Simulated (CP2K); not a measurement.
**PM6 run of C2H6BN (SMILES CC1BN1)**

Aim: the energy difference between two shapes of C2H6BN at PM6, from 2 runs. 

The results are computed with CP2K 2026.2.

2 further runs of the same task are left out: 2 set aside as unsound or not needed.

**1. The structure to begin with**

C2H6BN: 10 atoms, total charge 0, spin state singlet. SMILES: `CC1BN1`. The shape is that of a PBE0-D4/def2-TZVP optimisation.

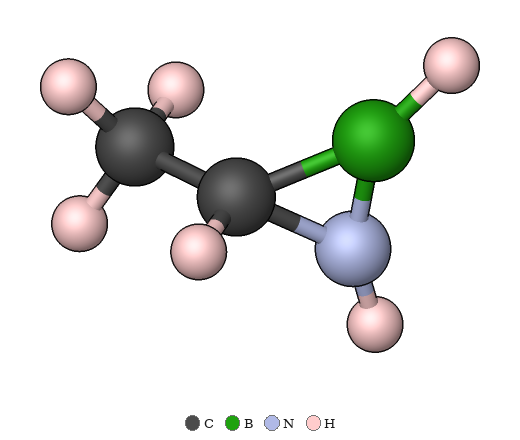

Viewed from a chosen angle; carbon dark grey, boron green, nitrogen light blue, hydrogen pink.

**2. Energy and gradient at PM6**

run.inp reads:

```
&FORCE_EVAL
  METHOD QS
  &DFT
    # Quickstep
    &QS
      METHOD PM6
      EPS_DEFAULT 1.0E-10
      &SE
        &COULOMB
          CUTOFF [angstrom] 50
          RC_RANGE [angstrom] 0
        &END COULOMB
        &EXCHANGE
          CUTOFF [angstrom] 50
          RC_RANGE [angstrom] 0
        &END EXCHANGE
      &END SE
    &END QS
    # no periodic images
    &POISSON
      PERIODIC NONE
      POISSON_SOLVER ANALYTIC
    &END POISSON
    &SCF
      SCF_GUESS ATOMIC
      EPS_SCF 1.0E-06
      MAX_SCF 80
      ADDED_MOS 2
      &DIAGONALIZATION
        ALGORITHM STANDARD
      &END DIAGONALIZATION
      &MIXING
        METHOD DIRECT_P_MIXING
        ALPHA 0.4
      &END MIXING
    &END SCF
    # extra output
    &PRINT
      &MOMENTS
        PERIODIC F
        REFERENCE COM
        MAX_MOMENT 1
      &END MOMENTS
      &MO ON
        ENERGIES T
        OCCUPATION_NUMBERS T
        NDIGITS 6
        &EACH
          QS_SCF 0
        &END EACH
        ADD_LAST NUMERIC
      &END MO
      &HIRSHFELD OFF
      &END HIRSHFELD
    &END PRINT
  &END DFT
  # structure
  &SUBSYS
    &CELL
      ABC 11.9 11.1 12.1
      PERIODIC NONE
    &END CELL
    &COORD
      C     -0.871700     0.715400    -0.584800
      C     -0.193900    -0.495100     0.002500
      B      0.728800    -0.451600     1.264200
      N      1.273100    -0.527900     0.038400
      H     -0.847600     0.709100    -1.680400
      H     -1.921700     0.746400    -0.281000
      H     -0.397800     1.639500    -0.244000
      H     -0.661100    -1.438800    -0.287800
      H      0.968600    -0.379500     2.421400
      H      2.006400    -0.568700    -0.645400
    &END COORD
    &TOPOLOGY
      &CENTER_COORDINATES
      &END CENTER_COORDINATES
    &END TOPOLOGY
  &END SUBSYS
  &PRINT
    &FORCES ON
    &END FORCES
  &END PRINT
&END FORCE_EVAL

&GLOBAL
  PROJECT run
  RUN_TYPE ENERGY_FORCE
  PRINT_LEVEL MEDIUM
&END GLOBAL
```

Launch:

```bash
$ OMP_NUM_THREADS=1 cp2k.psmp -i run.inp -o run.out
```

Log (excerpt; [...] marks lines left out):

```text
CP2K| version string:                                       CP2K version 2026.2
[...]
 GLOBAL| Method name                                                        CP2K
[...]
 GLOBAL| Run type                                                   ENERGY_FORCE
[...]
                             - Atoms:                                         10
[...]
                             - Spherical basis functions:                     22
[...]
 Number of electrons:                                                         22
[...]
     1 P_Mix/Diag. 0.40E+00    0.0     0.83410473       -14.0890776378 -1.41E+01
[...]
    18 DIIS/Diag.  0.11E-06    0.0     0.00000017       -20.6051686280 -6.33E-12
  *** SCF run converged in    18 steps ***
  Core-core repulsion energy [eV]:                           1344.25727002713552
  Core Hamiltonian energy [eV]:                              -884.86270252510144
  Two-electron integral energy [eV]:                        -2040.17944093492110
  Electronic energy [eV]:                                   -1904.95242299256211
  Total energy [eV]:                                         -560.69515296542659
  Atomic reference energy [eV]:                               561.53480902298270
  Heat of formation [kcal/mol]:                                19.36293021173820
[...]
 SE_DIPOLE| Moment [Debye]         -0.63243932      -0.14449256       1.02983027
 SE_DIPOLE| Derivative [a.u.]       0.00000000       0.00000000       0.00000000
 ENERGY| Total FORCE_EVAL ( QS ) energy [hartree]            -20.605168627994424
 FORCES| Atomic forces [hartree/bohr]
 FORCES|   Atom     x               y               z               |f|
 FORCES|      1  2.80022687E-03 -3.37477324E-03  1.60872926E-03   4.67101431E-03
 FORCES|      2 -3.09227033E-02 -1.22116253E-03 -2.08175651E-02   3.72971291E-02
 FORCES|      3  1.50211583E-02  5.52530544E-03  4.48083122E-02   4.75809735E-02
 FORCES|      4  3.67488219E-02 -2.37892561E-03 -2.07749500E-02   4.22816005E-02
 FORCES|      5  3.45404167E-04  6.15741562E-05 -4.32421268E-04   5.56851478E-04
 FORCES|      6 -2.01907076E-03  5.82561352E-04  9.46905938E-04   2.30491981E-03
 FORCES|      7 -5.41402359E-04  3.24691537E-03 -3.07116683E-04   3.30603941E-03
 FORCES|      8 -5.94320659E-03 -2.89929801E-03 -3.04997483E-03   7.28216864E-03
 FORCES|      9 -5.70810289E-03 -6.85305408E-04 -7.18435987E-03   9.20147318E-03
 FORCES|     10 -9.78112536E-03  1.14310848E-03  5.20244032E-03   1.11374367E-02
 FORCES| Sum    -2.74086309E-16 -6.22765728E-16  1.80411242E-16
 FORCES| Total atomic force                                       7.03923769E-16
[...]
```

Wall time 0.44 s (1 thread of Arm Neoverse N1, shared host); peak memory 0.14 GiB.

**3. The distorted shape**

calc.inp reads:

```
&GLOBAL
    PROJECT_NAME calc
    RUN_TYPE ENERGY_FORCE
    PRINT_LEVEL MEDIUM
&END

&FORCE_EVAL
    METHOD QS
    &DFT
        &QS
            METHOD PM6
            EPS_DEFAULT 1.0E-10
            &SE
                &COULOMB
                    CUTOFF [angstrom] 50
                    RC_RANGE [angstrom] 0
                &END
                &EXCHANGE
                    CUTOFF [angstrom] 50
                    RC_RANGE [angstrom] 0
                &END
            &END
        &END
        &POISSON
            PERIODIC NONE
            POISSON_SOLVER ANALYTIC
        &END
        &SCF
            SCF_GUESS ATOMIC
            EPS_SCF 1.0E-06
            MAX_SCF 80
            ADDED_MOS 2
            &DIAGONALIZATION
                ALGORITHM STANDARD
            &END
            &MIXING
                METHOD DIRECT_P_MIXING
                ALPHA 0.4
            &END
        &END
        &PRINT
            &MOMENTS
                PERIODIC F
                REFERENCE COM
                MAX_MOMENT 1
            &END
            &MO ON
                ENERGIES T
                OCCUPATION_NUMBERS T
                NDIGITS 6
                &EACH
                    QS_SCF 0
                &END
                ADD_LAST NUMERIC
            &END
            &HIRSHFELD OFF
            &END
        &END
    &END
    &SUBSYS
        &CELL
            ABC 12 11.1 12.1
            PERIODIC NONE
        &END
        &COORD
            C     -0.874731     0.731962    -0.558791
            C     -0.226459    -0.529447     0.013995
            B      0.726353    -0.487766     1.259020
            N      1.280479    -0.545542     0.049682
            H     -0.882725     0.706577    -1.693833
            H     -1.960504     0.722187    -0.285512
            H     -0.365520     1.621236    -0.246849
            H     -0.649683    -1.448343    -0.274086
            H      0.966083    -0.405168     2.413924
            H      1.997145    -0.551502    -0.659166
        &END
        &TOPOLOGY
            &CENTER_COORDINATES
            &END
        &END
    &END
    &PRINT
        &FORCES ON
        &END
    &END
&END
```

Launch:

```bash
$ OMP_NUM_THREADS=1 cp2k.psmp -i calc.inp -o calc.out
```

Log (excerpt; [...] marks lines left out):

```text
CP2K| version string:                                       CP2K version 2026.2
[...]
 GLOBAL| Method name                                                        CP2K
[...]
 GLOBAL| Run type                                                   ENERGY_FORCE
[...]
                             - Atoms:                                         10
[...]
                             - Spherical basis functions:                     22
[...]
 Number of electrons:                                                         22
[...]
     1 P_Mix/Diag. 0.40E+00    0.0     0.84307805       -14.1175955520 -1.41E+01
[...]
    18 DIIS/Diag.  0.14E-06    0.0     0.00000028       -20.6018596910 -8.52E-12
  *** SCF run converged in    18 steps ***
  Core-core repulsion energy [eV]:                           1337.50529239628827
  Core Hamiltonian energy [eV]:                              -884.29812803784000
  Two-electron integral energy [eV]:                        -2027.62455313794794
  Electronic energy [eV]:                                   -1898.11040460681397
  Total energy [eV]:                                         -560.60511221052559
  Atomic reference energy [eV]:                               561.53480902298270
  Heat of formation [kcal/mol]:                                21.43931951146252
[...]
 SE_DIPOLE| Moment [Debye]         -0.58348812      -0.13528769       1.19806838
 SE_DIPOLE| Derivative [a.u.]       0.00000000       0.00000000       0.00000000
 ENERGY| Total FORCE_EVAL ( QS ) energy [hartree]            -20.601859690993258
[...]
```

Wall time 0.42 s (1 thread of Arm Neoverse N1, shared host); peak memory 0.14 GiB.

**4. Results**

Level: PM6.

| quantity | value |
| --- | --- |
| first shape: total energy | -20.60517 Eh |
| first shape: dipole moment | 1.22 D |
| first shape: HOMO energy | -9.96 eV |
| first shape: LUMO energy | 1.36 eV |
| first shape: HOMO–LUMO gap | 11.32 eV |
| first shape: heat of formation at this unrelaxed shape | 19.4 kcal/mol |
| first shape: largest force on an atom | 2.447 eV/Å |
| distorted shape: total energy | -20.60186 Eh |
| distorted shape: dipole moment | 1.34 D |
| distorted shape: HOMO energy | -9.97 eV |
| distorted shape: LUMO energy | 1.42 eV |
| distorted shape: HOMO–LUMO gap | 11.38 eV |
| distorted shape: heat of formation at this unrelaxed shape | 21.4 kcal/mol |
| distorted shape: largest force on an atom | 2.711 eV/Å |
| energy change with the atoms displaced | 0.090 eV |

With the atoms displaced the energy rises by 0.09 eV (8.7 kJ/mol). The first shape isn't relaxed at this level, so the change isn't measured from a minimum. The largest force (first shape) is 2.45 eV/Å: the shape isn't a stationary point for this species at this level.
